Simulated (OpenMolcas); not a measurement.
**A workflow on CH3 (methyl radical)**

Wanted: a single-point energy (UHF/6-31G**), then a single-point energy (CASSCF(7,7)/6-31G**), then a single-point energy (CASPT2(7,7)/6-31G**) of CH3 (methyl radical). 

The calculation is run with OpenMolcas 26.06.

## (1) Starting point

CH3: 4 atoms, total charge 0, spin state doublet. SMILES: `[CH3]`. The coordinates come from a PBE0-D4/def2-TZVP relaxation.

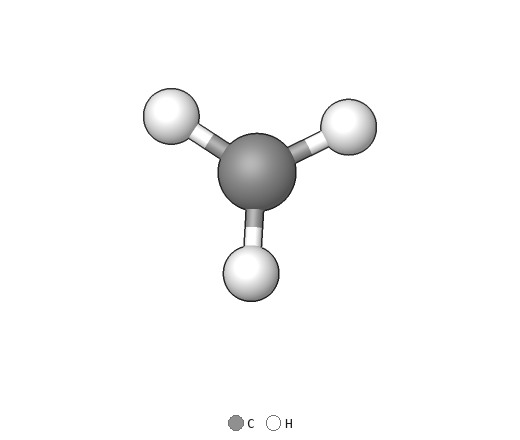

Viewed from a chosen angle; carbon grey, hydrogen white.

## (2) A single-point energy at UHF/6-31G(d,p) (Cartesian functions) (run 1)

The input, input.xyz:

```xyz
4

C      0.000000     0.000000     0.000000
H      0.091200     0.901900     0.587200
H     -0.883200    -0.167600    -0.598700
H      0.792000    -0.734300     0.011400
```

The input, step1.inp:

```
>>> EXPORT MOLCAS_PRINT=2

&GATEWAY
 COORD = input.xyz
 BASIS = 6-31G**
 GROUP = NoSym

&SEWARD

&SCF
 UHF
 SPIN = 2
 PRORBITALS = 1 1
```

The run is started by

```
export MOLCAS_MEM=1860
pymolcas step1.inp > step1.log
```

Output:

```text
--- Start Module: gateway ---
[...]
--- Stop Module: gateway /rc=_RC_ALL_IS_WELL_ ---
--- Start Module: seward ---
[...]
      Basis functions           30
--- Stop Module: seward /rc=_RC_ALL_IS_WELL_ ---
--- Start Module: scf ---
[...]
       Convergence after  10 Iterations
[...]
::    Total SCF energy                                -39.5643441801
[...]
      Total spin, S                                     0.5057189780
[...]
      Total electronic charge=    9.000000
      Total            charge=   -0.000000
[...]
      Dipole Moment (debye):
      Origin of the operator (angstrom)=    0.0000   -0.0000   -0.0000
                   X=  1.7511E-05               Y=  2.9692E-05               Z= -4.2039E-05           Total=  5.4365E-05
      Quadrupole Moment (debye*angstrom):
[...]
--- Stop Module: scf /rc=_RC_ALL_IS_WELL_ ---
[...]
```

It took 1.4 s on 1 thread of Arm Neoverse V2, shared host; peak memory 0.37 GiB.

## (3) The energy at CASSCF(7,7)/6-31G(d,p) (Cartesian functions) (run 2)

input.xyz is that of step 2.

The input, step2.inp:

```
* CH3 CASSCF
>>> EXPORT MOLCAS_PRINT=2

&gateway
  coord=input.xyz
  basis=6-31G**
  group=NoSym

&seward

&rasscf
  fileorb=$CurrDir/step1.UnaOrb
  spin=2
  nactel=7 0 0
  inactive=1
  ras2=7
  orblisting=Nothing
  orbappear=Compact
```

The run is started by

```
export MOLCAS_MEM=1860
pymolcas step2.inp > step2.log
```

Output:

```text
--- Start Module: gateway ---
[...]
--- Stop Module: gateway /rc=_RC_ALL_IS_WELL_ ---
--- Start Module: seward ---
[...]
      Basis functions           30
--- Stop Module: seward /rc=_RC_ALL_IS_WELL_ ---
--- Start Module: rasscf ---
[...]
      Number of active orbitals                  7
[...]
      Spin quantum number                      0.5
[...]
      Active orbitals                            7
[...]
      Number of CSFs                           784
[...]
      Number of root(s) required                 1
[...]
      Convergence after 12 iterations
[...]
      printout of CI-coefficients larger than  0.05 for root  1
      energy=     -39.618918
      conf/sym  1111111     Coeff  Weight
             1  222u000  -0.98319 0.96667
             8  22udu00  -0.05707 0.00326
            91  2uduud0  -0.05428 0.00295
           104  u2duu0d   0.05428 0.00295
           110  202u020  -0.05975 0.00357
           133  022u002  -0.05975 0.00357
      Natural orbitals and occupation numbers for root  1
      sym 1:   1.978636   1.978635   1.981715   1.000000   0.023586   0.018714   0.018713
      ************************************************************************************************************************
      *                                                    Final results                                                     *
[...]
::    RASSCF root number  1 Total energy:    -39.61891769
[...]
      Total electronic charge=    9.000000
      Total            charge=   -0.000000
[...]
      Dipole Moment (debye):
      Origin of the operator (angstrom)=    0.0000   -0.0000   -0.0000
                   X=  1.7172E-05               Y=  2.8434E-05               Z= -3.8031E-05           Total=  5.0494E-05
      Quadrupole Moment (debye*angstrom):
[...]
--- Stop Module: rasscf /rc=_RC_ALL_IS_WELL_ ---
[...]
```

It took 1.8 s on 1 thread of Arm Neoverse V2, shared host; peak memory 0.37 GiB.

## (4) A single-point energy at CASPT2(7,7)/6-31G(d,p) (Cartesian functions, ipea shift 0.25 Eh, pt2 variant SS) (run 3)

input.xyz is that of step 3.

The input, step3.input:

```
&gateway
  coord
  input.xyz
  basis
  6-31G**
  group
  NoSym

&seward

&rasscf
  fileorb
  $CurrDir/step2.RasOrb
  spin
  2
  nactel
  7 0 0
  inactive
  1
  ras2
  7
  orblisting
  Nothing
  orbappear
  Compact

&caspt2
  imaginary
  0.2
```

The run is started by

```
export MOLCAS_MEM=1860
pymolcas step3.input > step3.log
```

Output:

```text
--- Start Module: gateway ---
[...]
--- Stop Module: gateway /rc=_RC_ALL_IS_WELL_ ---
[...]
      Basis functions           30
[...]
      Number of active orbitals                  7
[...]
      Spin quantum number                      0.5
[...]
      Active orbitals                            7
[...]
      Number of CSFs                           784
[...]
      Number of root(s) required                 1
[...]
      Convergence after  5 iterations
[...]
      printout of CI-coefficients larger than  0.05 for root  1
      energy=     -39.618918
      conf/sym  1111111     Coeff  Weight
             1  222u000  -0.98319 0.96667
             8  22udu00  -0.05706 0.00326
            91  2uduud0  -0.05431 0.00295
           104  u2duu0d   0.05431 0.00295
           110  202u020  -0.05979 0.00358
           133  022u002  -0.05979 0.00358
      Natural orbitals and occupation numbers for root  1
      sym 1:   1.978638   1.978637   1.981717   1.000000   0.023583   0.018713   0.018712
      ************************************************************************************************************************
      *                                                    Final results                                                     *
[...]
::    RASSCF root number  1 Total energy:    -39.61891769
[...]
      Total electronic charge=    9.000000
      Total            charge=   -0.000000
[...]
      Dipole Moment (debye):
      Origin of the operator (angstrom)=    0.0000   -0.0000   -0.0000
                   X=  1.7364E-05               Y=  2.8553E-05               Z= -3.7857E-05           Total=  5.0497E-05
      Quadrupole Moment (debye*angstrom):
[...]
      E2 (Variational):          -0.0836447502
      Total energy:             -39.7025624412
[...]
      Reference weight:           0.97641
[...]
::    CASPT2 Root  1     Total energy:    -39.70256244
[...]
```

Run time: 1.8 s. Hardware: 1 thread of Arm Neoverse V2, shared host; peak memory 0.37 GiB.

## (5) Outcome

| quantity | value |
| --- | --- |
| run 1, UHF/6-31G**: total energy | -39.56434 Eh |
| run 1, UHF/6-31G**: dipole moment | 0.00 D |
| run 1, UHF/6-31G**: HOMO energy (highest over α and β) | -10.44 eV |
| run 1, UHF/6-31G**: LUMO energy (lowest over α and β) | 4.25 eV |
| run 1, UHF/6-31G**: ⟨S²⟩ | 0.761 |
| run 2, CASSCF(7,7)/6-31G**: total energy | -39.61892 Eh |
| run 2, CASSCF(7,7)/6-31G**: dipole moment (CASSCF density) | 0.00 D |
| run 3, CASPT2(7,7)/6-31G**: total energy | -39.70256 Eh |
| run 3, CASPT2(7,7)/6-31G**: dipole moment (CASSCF density) | 0.00 D |

In words: Mulliken charges (run 1, UHF/6-31G**) run from -0.38 on C1 to +0.13 on H2.
